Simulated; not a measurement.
# CO2 (CO2-I): the structure under pressure, part 4 of 4

The task, for CO2 (CO2-I): follow the structure under pressure.

DFT PBEsol, scalar-relativistic, plane waves, PAW. The steps go on from the part before.

## Step 5: Cell and atoms relaxed at 30 GPa

It takes the final geometry of step 4.

input.yaml reads:

```yaml
crystal:
  lattice:
    - [4.7540236806, 0.0, 0.0]
    - [0.0, 4.7540236806, 0.0]
    - [0.0, 0.0, 4.7540236806]
  atoms:
    - { symbol: C, position: [0.0, 0.0, 0.0] }
    - { symbol: C, position: [0.5, 0.0, 0.5] }
    - { symbol: C, position: [0.5, 0.5, 0.0] }
    - { symbol: C, position: [0.0, 0.5, 0.5] }
    - { symbol: O, position: [0.1405867307, 0.1405867307, 0.1405867307] }
    - { symbol: O, position: [0.8594132693, 0.8594132693, 0.8594132693] }
    - { symbol: O, position: [0.3594132693, 0.8594132693, 0.6405867307] }
    - { symbol: O, position: [0.6405867307, 0.1405867307, 0.3594132693] }
    - { symbol: O, position: [0.6405867307, 0.3594132693, 0.8594132693] }
    - { symbol: O, position: [0.3594132693, 0.6405867307, 0.1405867307] }
    - { symbol: O, position: [0.8594132693, 0.6405867307, 0.3594132693] }
    - { symbol: O, position: [0.1405867307, 0.3594132693, 0.6405867307] }
scf:
  occupations: { method: fixed }
output:
  forces: true
  stress: true
  eigenvalues: true
  write_density: true
  write_potential: true
  elf: true
  volumetric_format: npy
hamiltonian:
  xc: pbesol
basis:
  ecutwfc: 600
kpoints:
  mp_grid: { grid: [4, 4, 4] }
relax:
  f_tol: 0.003
  max_steps: 60
  cell: { stress_tol: 0.03, p_target: 30 }
```

Run with:

```bash
dft run input.yaml --threads 3 --pin off --max-ram 8192MiB --backend cpu --events-out ev --progress --plain --runs-dir out
```

Standard output:

```text
Warning: RAYON_NUM_THREADS=3 ignored (pool sized by the plan → 3); use --threads N
Engine: dft, x86_64-unknown-linux-gnu
Pseudopotentials: kind: paw
Pseudopotential: C, paw, valence charge 4, recommended cutoff 420 eV (normal), C.paw
Pseudopotential: O, paw, valence charge 6, recommended cutoff 420 eV (normal), O.paw
Functional definition: PBEsol
  exchange = pbesol_x
  correlation = pbesol_c
Crystal: 12 atoms, lattice volume = 107.444 Å³
Basis set: ecut = 600 eV, 3695 PW (Γ), exchange–correlation on 80×80×80 points (8 copies of the dense FFT grid, shifted against one another)
Bands: 44, of which v1, the nominal top of the filled ones, is band 32 counted from 1 (31 counted from 0)
Symmetry: 24 space group operations
Space group: Pa-3 (ITA 205), of the structure as read, at distance tolerance 4.8e-5 Å
k-points: 11 of 64
Non-local potential: C, projectors of the file, l = 0: 2, l = 1: 2, l = 2: 1
Non-local potential: O, projectors of the file, l = 0: 2, l = 1: 2, l = 2: 1
PAW form: soft (Blöchl's): semilocal exchange-correlation on the pseudo side does not see the compensation charge
PAW frozen core: C, regenerated for the run's functional, and the local potential with it (the file was generated under x = pbe(κ = 0.804, μ = 0.2195149727645171), c = pbe(β = 0.06672455060314922))
PAW frozen core: O, regenerated for the run's functional, and the local potential with it (the file was generated under x = pbe(κ = 0.804, μ = 0.2195149727645171), c = pbe(β = 0.06672455060314922))
PAW one-centre angular grid: C, 110 points (default); XC on 64 Gauss nodes
PAW one-centre angular grid: O, 110 points (default); XC on 64 Gauss nodes
Initial density: superposition of atomic densities (neutral atoms: chi_scale 0, normalization atom), corrected by the library's trained network
Initial wavefunctions: pseudopotential atomic-orbital guess
Functional: x = pbesol(κ = 0.804, μ = 0.12345679012345678), c = pbesol(β = 0.046)
SCF iter   1: F=—  HF=-5466.673806 eV  |F-HF|=—  |Δ(HF+E_count)|=         —  Δρ=1.71e-2  dr2=2.17e-1  ethr=1.77e-3  ⟨swp⟩=5.0  Hψ=1757  notcnv=0  defer=99
preconditioner: auto → Resta (q_TF=auto, 2.503 Å⁻¹)  ε∞=3.9  [insulator: Δε(μ)=6.795 eV  Ē_g=16.902 eV  n_scr=26 (ndim 8)  ℏωp=28.7 eV  f_vac=0.024  ε∞_Penn≈3.9]
SCF iter   2: F=—  HF=-5466.623759 eV  |F-HF|=—  |Δ(HF+E_count)|=   5.00e-2  Δρ=3.18e-3  dr2=4.68e-3  ethr=3.39e-4  ⟨swp⟩=2.0  Hψ=910  notcnv=0  defer=102
SCF iter   3: F=—  HF=-5466.625631 eV  |F-HF|=—  |Δ(HF+E_count)|=   1.87e-3  Δρ=1.58e-3  dr2=1.13e-3  ethr=7.31e-6  ⟨swp⟩=2.2  Hψ=821  notcnv=0  defer=103
SCF iter   4: F=—  HF=-5466.626959 eV  |F-HF|=—  |Δ(HF+E_count)|=   1.33e-3  Δρ=2.35e-4  dr2=4.25e-5  ethr=1.76e-6  ⟨swp⟩=2.3  Hψ=743  notcnv=0  defer=103
SCF iter   5: F=—  HF=-5466.626972 eV  |F-HF|=—  |Δ(HF+E_count)|=   1.37e-5  Δρ=4.67e-5  dr2=2.39e-6  ethr=6.64e-8  ⟨swp⟩=2.4  Hψ=812  notcnv=0  defer=44
SCF iter   6: F=-5466.626978 eV  HF=-5466.626978 eV  |F-HF|=1.24e-7  |Δ(HF+E_count)|=   5.34e-6  Δρ=1.09e-5  dr2=8.60e-8  ethr=1.56e-10  ⟨swp⟩=14.5  Hψ=4144  notcnv=0
SCF 1 converged in 6 iterations: F = -5466.626978 eV  dr2 = 8.60e-8
relax step   1: F+E_penalty+E_count = -5466.62697780 eV  Δ(F+E_penalty+E_count) = +0.000e0 eV  max|allowed force component| = 1.459e-3 eV/Å  Δτ_max = 0.0000 Å  P = +19.993 GPa  Ω = 107.444 Å³  (6 SCF iters, dr2 threshold 1.00e-7 eV, accepted)
Crystal: 12 atoms, lattice volume = 92.377 Å³
Basis set: ecut = 600 eV, 3071 PW (Γ), exchange–correlation on 80×80×80 points (8 copies of the dense FFT grid, shifted against one another)
Initial density: handed on by an earlier stage of this run
Initial wavefunctions: those handed on with the density
iter 1 solved again at ethr=5.43e-4 eV; its pass at ethr=3.10e-3 eV (dr2=3.48e-1 eV) is discarded
SCF iter   1: F=—  HF=-5463.966248 eV  |F-HF|=—  |Δ(HF+E_count)|=         —  Δρ=2.35e-2  dr2=3.34e-1  ethr=5.43e-4  ⟨swp⟩=1.7  Hψ=2000  notcnv=0  defer=68
preconditioner: auto → Resta (q_TF=auto, 2.566 Å⁻¹)  ε∞=4.1  [insulator: Δε(μ)=6.593 eV  Ē_g=17.534 eV  n_scr=26 (ndim 8)  ℏωp=30.9 eV  f_vac=0.003  ε∞_Penn≈4.1]
SCF iter   2: F=—  HF=-5463.869792 eV  |F-HF|=—  |Δ(HF+E_count)|=   9.65e-2  Δρ=1.05e-2  dr2=4.85e-2  ethr=5.22e-4  ⟨swp⟩=2.1  Hψ=739  notcnv=0  defer=102
SCF iter   3: F=—  HF=-5463.859043 eV  |F-HF|=—  |Δ(HF+E_count)|=   1.07e-2  Δρ=3.84e-3  dr2=8.05e-3  ethr=7.59e-5  ⟨swp⟩=2.5  Hψ=766  notcnv=0  defer=103
SCF iter   4: F=—  HF=-5463.858514 eV  |F-HF|=—  |Δ(HF+E_count)|=   5.29e-4  Δρ=7.52e-4  dr2=2.51e-4  ethr=1.26e-5  ⟨swp⟩=2.5  Hψ=799  notcnv=0  defer=103
SCF iter   5: F=—  HF=-5463.858774 eV  |F-HF|=—  |Δ(HF+E_count)|=   2.60e-4  Δρ=1.27e-4  dr2=1.03e-5  ethr=3.92e-7  ⟨swp⟩=2.0  Hψ=686  notcnv=0  defer=75
SCF iter   6: F=-5463.858787 eV  HF=-5463.858787 eV  |F-HF|=8.50e-8  |Δ(HF+E_count)|=   1.32e-5  Δρ=3.48e-5  dr2=5.47e-7  ethr=1.87e-9  ⟨swp⟩=15.8  Hψ=4255  notcnv=0
SCF 2 converged in 6 iterations: F = -5463.858787 eV  dr2 = 5.47e-7
relax step   2: F+E_penalty+E_count = -5463.85878709 eV  Δ(F+E_penalty+E_count) = +2.768e0 eV  max|allowed force component| = 3.165e-2 eV/Å  Δτ_max = 0.0537 Å  P = +41.504 GPa  Ω = 92.377 Å³  energy of the carried Pulay correction = +5.872e-3 eV  (6 SCF iters, dr2 threshold 1.20e-6 eV, accepted)
Crystal: 12 atoms, lattice volume = 99.943 Å³
Basis set: ecut = 600 eV, 3287 PW (Γ), exchange–correlation on 80×80×80 points (8 copies of the dense FFT grid, shifted against one another)
iter 1 solved again at ethr=1.90e-4 eV; its pass at ethr=3.10e-3 eV (dr2=1.22e-1 eV) is discarded
SCF iter   1: F=—  HF=-5465.536103 eV  |F-HF|=—  |Δ(HF+E_count)|=         —  Δρ=1.31e-2  dr2=1.20e-1  ethr=1.90e-4  ⟨swp⟩=1.0  Hψ=2228  notcnv=0  defer=75
preconditioner: auto → Resta (q_TF=auto, 2.533 Å⁻¹)  ε∞=4.0  [insulator: Δε(μ)=6.656 eV  Ē_g=17.142 eV  n_scr=26 (ndim 8)  ℏωp=29.7 eV  f_vac=0.018  ε∞_Penn≈4.0]
SCF iter   2: F=—  HF=-5465.504232 eV  |F-HF|=—  |Δ(HF+E_count)|=   3.19e-2  Δρ=5.77e-3  dr2=1.69e-2  ethr=1.87e-4  ⟨swp⟩=2.0  Hψ=796  notcnv=0  defer=102
SCF iter   3: F=—  HF=-5465.501149 eV  |F-HF|=—  |Δ(HF+E_count)|=   3.08e-3  Δρ=2.27e-3  dr2=3.37e-3  ethr=2.64e-5  ⟨swp⟩=3.0  Hψ=733  notcnv=0  defer=103
SCF iter   4: F=—  HF=-5465.501101 eV  |F-HF|=—  |Δ(HF+E_count)|=   4.74e-5  Δρ=4.30e-4  dr2=1.00e-4  ethr=5.27e-6  ⟨swp⟩=2.8  Hψ=820  notcnv=0  defer=103
SCF iter   5: F=—  HF=-5465.501269 eV  |F-HF|=—  |Δ(HF+E_count)|=   1.68e-4  Δρ=7.82e-5  dr2=4.55e-6  ethr=1.56e-7  ⟨swp⟩=2.0  Hψ=699  notcnv=0  defer=46
SCF iter   6: F=-5465.501275 eV  HF=-5465.501275 eV  |F-HF|=4.09e-8  |Δ(HF+E_count)|=   5.84e-6  Δρ=2.72e-5  dr2=3.26e-7  ethr=1.87e-9  ⟨swp⟩=15.3  Hψ=4098  notcnv=0
SCF 3 converged in 6 iterations: F = -5465.501275 eV  dr2 = 3.26e-7
relax step   3: F+E_penalty+E_count = -5465.50127496 eV  Δ(F+E_penalty+E_count) = -1.642e0 eV  max|allowed force component| = 2.518e-2 eV/Å  Δτ_max = 0.0278 Å  P = +28.578 GPa  Ω = 99.943 Å³  energy of the carried Pulay correction = +2.788e-3 eV  (6 SCF iters, dr2 threshold 1.20e-6 eV, accepted)
[... 8 lines left out ...]
relax step   4: F+E_penalty+E_count = -5465.36120704 eV  Δ(F+E_penalty+E_count) = +1.401e-1 eV  max|allowed force component| = 1.377e-2 eV/Å  Δτ_max = 0.0025 Å  P = +29.766 GPa  Ω = 99.176 Å³  energy of the carried Pulay correction = +3.087e-3 eV  (4 SCF iters, dr2 threshold 1.20e-6 eV, accepted)
[... 9 lines left out ...]
relax step   5: F+E_penalty+E_count = -5465.36000583 eV  Δ(F+E_penalty+E_count) = +1.201e-3 eV  max|allowed force component| = 9.944e-2 eV/Å  Δτ_max = 0.0018 Å  P = +30.633 GPa  Ω = 99.175 Å³  energy of the carried Pulay correction = +3.088e-3 eV  (5 SCF iters, dr2 threshold 1.37e-7 eV, rejected (line search))
[... 11 lines left out ...]
relax step   6: F+E_penalty+E_count = -5465.34870324 eV  Δ(F+E_penalty+E_count) = +1.250e-2 eV  max|allowed force component| = 5.187e-5 eV/Å  Δτ_max = 0.0000 Å  P = +29.968 GPa  Ω = 99.109 Å³  energy of the carried Pulay correction = +3.114e-3 eV  (7 SCF iters, accepted)
[... 8 lines left out ...]
relax step   7: F+E_penalty+E_count = -5465.34468483 eV  Δ(F+E_penalty+E_count) = +4.018e-3 eV  max|allowed force component| = 1.397e-5 eV/Å  Δτ_max = 0.0001 Å  P = +30.000 GPa  Ω = 99.087 Å³  energy of the carried Pulay correction = +3.122e-3 eV  (4 SCF iters, dr2 threshold 2.51e-9 eV, accepted)
Initial wavefunctions: pseudopotential atomic-orbital guess (no wavefunctions were taken with the density)
iter 1 solved again at ethr=6.42e-8 eV; its pass at ethr=3.10e-3 eV (dr2=4.11e-5 eV) is discarded
SCF iter   1: F=—  HF=-5465.341833 eV  |F-HF|=—  |Δ(HF+E_count)|=         —  Δρ=1.51e-4  dr2=1.71e-6  ethr=6.42e-8  ⟨swp⟩=3.5  Hψ=3056  notcnv=0  defer=104
preconditioner: auto → Resta (q_TF=auto, 2.537 Å⁻¹)  ε∞=4.0  [insulator: Δε(μ)=6.702 eV  Ē_g=17.227 eV  n_scr=26 (ndim 8)  ℏωp=29.8 eV  f_vac=0.012  ε∞_Penn≈4.0]
SCF iter   2: F=—  HF=-5465.341863 eV  |F-HF|=—  |Δ(HF+E_count)|=   3.01e-5  Δρ=7.86e-5  dr2=4.64e-7  ethr=2.67e-9  ⟨swp⟩=2.4  Hψ=799  notcnv=0  defer=92
SCF iter   3: F=—  HF=-5465.341864 eV  |F-HF|=—  |Δ(HF+E_count)|=   1.59e-6  Δρ=3.44e-6  dr2=7.34e-9  ethr=7.25e-10  ⟨swp⟩=2.3  Hψ=800  notcnv=0  defer=92
SCF iter   4: F=—  HF=-5465.341864 eV  |F-HF|=—  |Δ(HF+E_count)|=   1.27e-9  Δρ=8.70e-7  dr2=2.08e-10  ethr=1.15e-11  ⟨swp⟩=2.0  Hψ=788  notcnv=0  defer=92
SCF iter   5: F=-5465.341864 eV  HF=-5465.341864 eV  |F-HF|=9.09e-12  |Δ(HF+E_count)|=  5.91e-11  Δρ=1.77e-7  dr2=2.00e-11  ethr=1.00e-12  ⟨swp⟩=13.5  Hψ=3103  notcnv=0
SCF 8 converged in 5 iterations: F = -5465.341864 eV  dr2 = 2.00e-11
relax step   8: F+E_penalty+E_count = -5465.34186425 eV  Δ(F+E_penalty+E_count) = +2.821e-3 eV  max|allowed force component| = 1.097e-3 eV/Å  Δτ_max = 0.0000 Å  P = +29.996 GPa  Ω = 99.087 Å³  stress off target by 3.72e-3 GPa  SCF on the basis re-selected at this cell (its energy is not comparable with the rows above)  (5 SCF iters)
basis re-selected at this cell: Δ(F+E_penalty+E_count) = +2.821e-3 eV, ΔP = -0.004 GPa vs the last step (what re-selecting the basis moved, of the pressure what is left beyond the Pulay correction that the steps carried, after the strain that the cell walked since its last selection, with what the two solves' SCF thresholds leave and, on support functions, any second-order correction that the steps lacked; it is no measure of the basis error at this ecutwfc). This SCF's stress stands 3.72e-3 GPa from its target on what of the cell is left free (relax.cell.stress_tol is 3.00e-2 GPa) and its largest allowed force component is 1.10e-3 eV/Å (relax.f_tol is 3.00e-3 eV/Å): within both
SCF converged after 5 iterations
Free energy (F): -5465.341864 eV
Harris-Foulkes:  -5465.341864 eV  (|F-HF|=9.09e-12)
Internal energy: -5465.341864 eV  (E = F + TS)
E sigma→0 (E₀):  -5465.341864 eV
Fermi energy:    3.857066 eV
--- Per-component energies (eV) ---
  E_band       = -271.389440
  E_kinetic    = 1766.759788
  E_local      = -3367.537944  (includes V_loc(G=0)·N_el)
  E_nonlocal   = 509.387764
  E_hartree    = 1056.516919
  E_xc         = -764.058600
  E_vxc        = -972.042395  (∫ρ·V_xc dr)
  E_paw        = -1606.888539  (= ΣΔE_a)
  E_vpaw       = -320.995151  (= ΣTr[D̂ρ^β])
  E_aug_tail   = 0.004820  (compensation charges beyond the density's cutoff)
  E_ewald      = -3059.892778
  E_core_change = 0.366705  (= ΣΔE_core)
  E_smearing   = -0.000000  (= −TS)
  E_closure    = 0.000000  (closes the sum)
  Σ components = -5465.341864   (vs F -5465.341864, Δ=0.00e0)
--- Forces (eV/Å), atoms counted from 1 ---
  atom   1  C      0.00000000    -0.00000000    -0.00000000
  atom   2  C     -0.00000000     0.00000000     0.00000000
  atom   3  C     -0.00000000     0.00000000     0.00000000
  atom   4  C      0.00000000     0.00000000    -0.00000000
  atom   5  O      0.00109702     0.00109702     0.00109702
  atom   6  O     -0.00109702    -0.00109702    -0.00109702
  atom   7  O     -0.00109702    -0.00109702     0.00109702
  atom   8  O      0.00109702     0.00109702    -0.00109702
  atom   9  O      0.00109702    -0.00109702    -0.00109702
  atom  10  O     -0.00109702     0.00109702     0.00109702
  atom  11  O     -0.00109702     0.00109702    -0.00109702
  atom  12  O      0.00109702    -0.00109702     0.00109702
  max |Σ_I F_I| component: 3.40e-17 eV/Å
--- Stress (GPa, compression-positive) ---
       29.996284       0.000000      -0.000000
        0.000000      29.996284      -0.000000
       -0.000000      -0.000000      29.996284
  P = ⅓ Tr σ = 29.9963 GPa (299.963 kbar)
--- Band table (eV; the first three rows and the last of 11) ---
  k-point 0: bands = ["-18.4702", "-17.0268", "-17.0268", "-17.0268", "-16.5182", "-16.5182", "-16.5182", "-16.0733", "-3.4560", "-3.4560", "-3.4560", "-2.7928", "-2.7928", "-2.7928", "-1.5029", "-1.5029", "-1.4921", "-0.6954", "-0.4490", "-0.4490", "-0.4490", "1.1288", "1.1288", "1.1288", "1.1555", "1.1555", "1.1555", "3.1471", "3.1471", "3.1471", "3.8571", "3.8571", "10.8685", "10.8685", "10.8685", "11.9043", "11.9855", "11.9855", "13.2226", "13.2226", "13.2226", "16.3150", "16.3150", "16.3150"]
  k-point 1: bands = ["-18.3156", "-17.3595", "-17.0284", "-17.0270", "-16.4734", "-16.4492", "-16.4095", "-16.1359", "-3.6185", "-3.4928", "-3.3940", "-3.2184", "-2.4233", "-2.4185", "-1.7798", "-1.6253", "-1.1607", "-0.9537", "-0.7111", "-0.5687", "-0.2245", "0.7121", "0.8201", "0.9149", "1.5506", "1.7162", "2.0174", "3.1118", "3.1412", "3.3967", "3.4385", "3.8422", "10.7192", "11.0697", "11.0710", "11.5071", "11.9332", "12.6257", "12.7024", "12.9571", "13.0274", "15.6353", "16.6080", "16.6548"]
  k-point 2: bands = ["-17.8973", "-17.8973", "-17.0282", "-17.0282", "-16.3940", "-16.3940", "-16.2897", "-16.2897", "-3.6142", "-3.6142", "-3.3957", "-3.3957", "-2.0561", "-2.0561", "-1.7972", "-1.7972", "-1.4543", "-1.4543", "-0.3888", "-0.3888", "0.0925", "0.0925", "0.6344", "0.6344", "2.4625", "2.4625", "2.6134", "2.6134", "2.9058", "2.9058", "3.7207", "3.7207", "10.8100", "10.8100", "11.4036", "11.4036", "12.0484", "12.0484", "12.6712", "12.6712", "14.1069", "14.1069", "16.9253", "16.9253"]
  k-point 10: bands = ["-17.4025", "-17.4025", "-17.4025", "-17.4025", "-16.4384", "-16.4384", "-16.4384", "-16.4384", "-3.5695", "-3.5695", "-3.5695", "-3.5695", "-2.4268", "-2.4268", "-2.4268", "-2.4268", "0.2574", "0.2574", "0.2574", "0.2574", "0.3399", "0.3399", "0.3399", "0.3399", "2.5426", "2.5426", "2.5426", "2.5426", "2.8170", "2.8170", "2.8170", "2.8170", "10.6555", "10.6555", "10.6555", "10.6555", "13.1179", "13.1179", "13.1179", "13.1179", "15.0613", "15.0613", "15.0613", "15.0613"]
--- Relaxed structure (7 steps of the walk, 6 accepted, 1 SCFs on fresh bases) ---
  F+E_penalty+E_count = -5465.34186425 eV   max|allowed force component| = 1.097e-3 eV/Å   (the final SCF, on the basis selected at the relaxed cell)
  cell:  # Å, volume = 99.0873 Å³
    - [4.627423918491669, 1.836053213649165e-32, 1.0271626370065259e-33]
    - [1.3995090929213915e-32, 4.627423918491669, 0.0]
    - [2.5679065925163146e-33, 0.0, 4.627423918491669]
  atoms:
    - { symbol: C, position: [1.1714795723302112e-19, -6.85664469584405e-20, 6.034084894740195e-20] }
    - { symbol: C, position: [0.5, -6.856644695843878e-20, 0.5] }
    - { symbol: C, position: [0.5, 0.5, 6.034084894740196e-20] }
    - { symbol: C, position: [1.171479572330267e-19, 0.5, 0.5] }
    - { symbol: O, position: [0.14404457783544886, 0.14404457783544886, 0.14404457783544886] }
    - { symbol: O, position: [0.855955422164551, 0.855955422164551, 0.855955422164551] }
    - { symbol: O, position: [0.3559554221645512, 0.855955422164551, 0.6440445778354489] }
    - { symbol: O, position: [0.6440445778354489, 0.14404457783544886, 0.3559554221645513] }
    - { symbol: O, position: [0.6440445778354489, 0.3559554221645513, 0.855955422164551] }
    - { symbol: O, position: [0.3559554221645513, 0.6440445778354489, 0.14404457783544886] }
    - { symbol: O, position: [0.855955422164551, 0.6440445778354489, 0.3559554221645512] }
    - { symbol: O, position: [0.14404457783544886, 0.3559554221645513, 0.6440445778354489] }
```

Run time: 9.5 s. Hardware: 3 threads of Intel Xeon 6975P-C (Granite Rapids), shared host; peak memory 0.53 GiB.

The steps of the relaxation:

| step | E - E(step 1) (eV/cell) | largest force component (eV/Å) | pressure (GPa) | volume (Å³) |
| --- | --- | --- | --- | --- |
| 1 | 0.0000 | 0.0015 | 19.99 | 107.44 |
| 2 | 2.7682 | 0.0317 | 41.50 | 92.38 |
| 3 | 1.1257 | 0.0252 | 28.58 | 99.94 |
| 4 | 1.2658 | 0.0138 | 29.77 | 99.18 |
| 5 | 1.2670 | 0.0994 | 30.63 | 99.18 |
| 6 | 1.2783 | 0.0001 | 29.97 | 99.11 |
| 7 | 1.2823 | 0.0000 | 30.00 | 99.09 |
| 8 | 1.2851 | 0.0011 | 30.00 | 99.09 |

Step 1 is the start. Step 8 repeats the geometry before it on a plane-wave basis chosen anew for that cell, so its energy need not be comparable with the rows above. Step 5 was tried and not accepted.

«Before» is this run's own start.

|  | before | after | change |
| --- | --- | --- | --- |
| a (Å) | 4.754 | 4.627 | -2.7 % |
| b (Å) | 4.754 | 4.627 | -2.7 % |
| c (Å) | 4.754 | 4.627 | -2.7 % |
| volume (Å³/atom) | 8.95 | 8.26 | -7.8 % |
| shortest distance (Å) | 1.158 | 1.155 | -0.3 % |
| space group (0.01 Å) | Pa-3 | Pa-3 | same |

Forces and stress were held to the start's 24 operations: a distortion of lower symmetry was not tested.

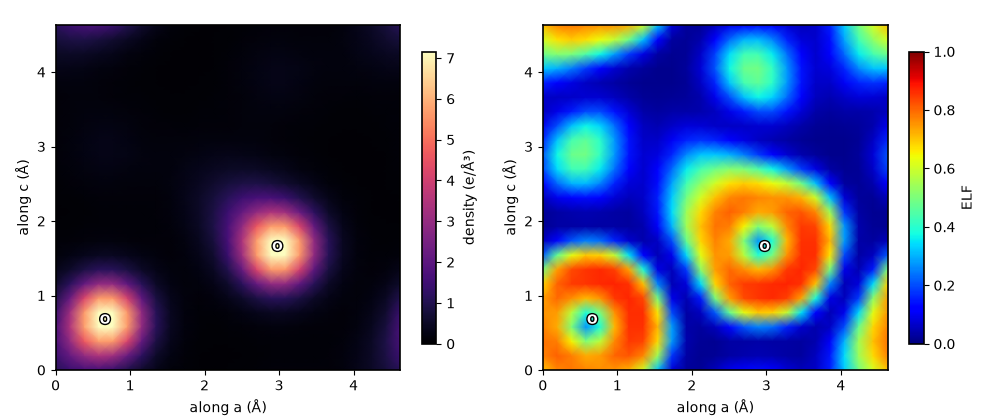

Density (left) and ELF (right) in a lattice plane of the grid's cell (edges 4.63 and 4.63 Å, at 0.144 of the third edge), which holds O. Only atoms in the plane are labelled. Both are smooth fields of the valence electrons: close to the nuclei they are not physical.

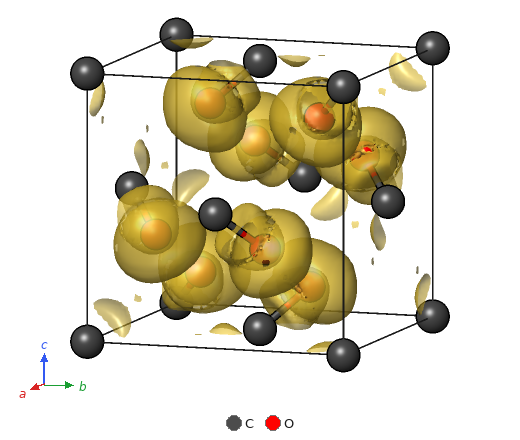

Surface of ELF = 0.76, drawn in one cell.

Maxima of ELF outside the ion cores: 0.88 beside O, off the lines to its neighbours, 0.5 Å from O; 0.82 between the atoms, 0.6 Å from C; 0.82 on the C–O line, 0.6 Å from C.

## Step 6: Summary of results

What follows sums up all 4 parts.

| step | volume (Å³/atom) | pressure (GPa) | energy above the lowest (meV/atom) | gap on the mesh (eV) | time |
| --- | --- | --- | --- | --- | --- |
| 2 | 11.35 | 5.0 | 0.0 | 7.06 | 9 s |
| 3 | 10.16 | 10.0 | 53.7 | 7.23 | 8.4 s |
| 4 | 8.95 | 20.0 | 161.8 | 6.92 | 6.3 s |
| 5 | 8.26 | 30.0 | 268.8 | 6.70 | 9.5 s |

In words: From 5 to 30 GPa the volume falls by 27.2 %, and the gap on the mesh goes from 7.06 eV to 6.70 eV. The space group stays Pa-3, which the runs' symmetry holds.

These are semilocal Kohn-Sham gaps, which aren't the measured quantity. Such gaps usually fall short of the measured ones.
